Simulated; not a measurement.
# WSi2: single-point calculation

The run: single-point calculation of WSi2 (I4/mmm, 3 atoms in the cell). Method and program: DFT, b3-lyp, plane waves, PAW.

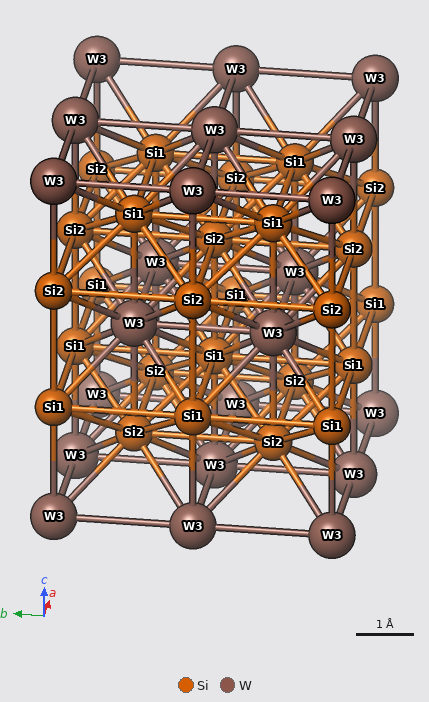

Figure 1. The structure as given in the input (ball-and-stick view of the cell 2 times as large as that of the calculation, set on its symmetry axes, repeated 2 × 2 × 1, seen at an oblique angle; atoms are numbered from 1 in the order of the input). An atom can appear more than once, as a periodic image. Near neighbours in the periodic cell (some may lie outside the picture): Si has 9 Si at 2.02 to 2.48 Å and 5 W at 2.09 to 2.14 Å; W has 10 Si at 2.09 to 2.14 Å and 4 W at 2.48 Å.

**The input**
```yaml
crystal:
  lattice:
    - [-1.2391956559, 1.2391956559, 3.2817059144]
    - [1.2391956559, -1.2391956559, 3.2817059144]
    - [1.2391956559, 1.2391956559, -3.2817059144]
  atoms:
    - { symbol: Si, position: [0.3263097826, 0.3263097826, 0.0] }
    - { symbol: Si, position: [0.6736902174, 0.6736902174, 0.0] }
    - { symbol: W, position: [0.0, 0.0, 0.0] }
kpoints:
  mp_grid: { grid: [16, 16, 16] }
  band_path:
    path:
      - [0.0, 0.0, 0.0]
      - [0.0, 0.0, 0.5]
      - [0.25, 0.25, 0.25]
      - [0.0, 0.5, 0.0]
      - [0.0, 0.0, 0.0]
      - [0.5, 0.5, -0.5]
      - [0.2856467921, 0.7143532079, -0.2856467921]
      - [-0.2856467921, 0.2856467921, 0.2856467921]
      - [0.0, 0.0, 0.0]
    npoints: 6
scf:
  occupations: { method: fermi_dirac, width: 0.05 }
  max_iter: 80
hamiltonian:
  xc: b3-lyp
  pseudopotentials: { kind: paw }
output:
  forces: true
  stress: true
  eigenvalues: true
  populations: true
```

Command:
```bash
dft run input.yaml --threads 1 --pin off --max-ram 3072MiB --backend cpu --events-out ev --progress --plain --runs-dir out
```

**Log**
```
Error: YAML parse error: error: line 28 column 7: hamiltonian.xc: unknown variant `b3-lyp`, expected one of `lda`, `lda-pw`, `pw92`, `pbe`, `pbesol`, `rpbe`, `revpbe`, `blyp`, `pbe0`, `revpbe0`, `b3lyp`, `b3lyp5`, `hse06`, `wpbeh`, `hiss`, `lc_wpbe`, `cam_b3lyp`, `hf`, `r2scan`, `r2scanh`, `r2scan0`, `r2scan50`
  --> <input>:28:7
   |
26 |   max_iter: 80
27 | hamiltonian:
28 |   xc: b3-lyp
   |       ^ hamiltonian.xc: unknown variant `b3-lyp`, expected one of `lda`, `lda-pw`, `pw92`, `pbe`, `pbesol`, `rpbe`, `revpbe`, `blyp`, `pbe0`, `revpbe0`, `b3lyp`, `b3lyp5`, `hse06`, `wpbeh`, `hiss`, `lc_wpbe`, `cam_b3lyp`, `hf`, `r2scan`, `r2scanh`, `r2scan0`, `r2scan50`
29 |   pseudopotentials: { kind: paw }
30 | output:
   |
```

**Outcome**

| quantity | value |
| --- | --- |
| outcome | refused by the program |
| space group (tolerance 0.01 Å) | I4/mmm (139) |
| hardware | 1 thread of Arm Neoverse V2, 24 GiB of memory available, shared host |

**Diagnosis**

A setting was made wrong on purpose: an unknown functional (`hamiltonian.xc`). The program refused the input: “YAML parse error: error: line 28 column 7: hamiltonian.xc: unknown variant `b3-lyp`, expected one of `lda`, `lda-pw`, `pw92`, `pbe`, `pbesol`, `rpbe`, `revpbe`, `blyp`, `pbe0`, `revpbe0`, `b3lyp`, `b3lyp5`, `hse06`, `wpbeh`, `hiss`, `lc_wpbe`, `cam_b3lyp`, `hf`, `r2scan`, `r2scanh`, `r2scan0`, `r2scan50` …”

Cost: the run behind this (3 atoms in its input) lasted 0.02 s of wall time on one thread of Arm Neoverse V2. The machine was shared, so the time is rough. The program was a development build.
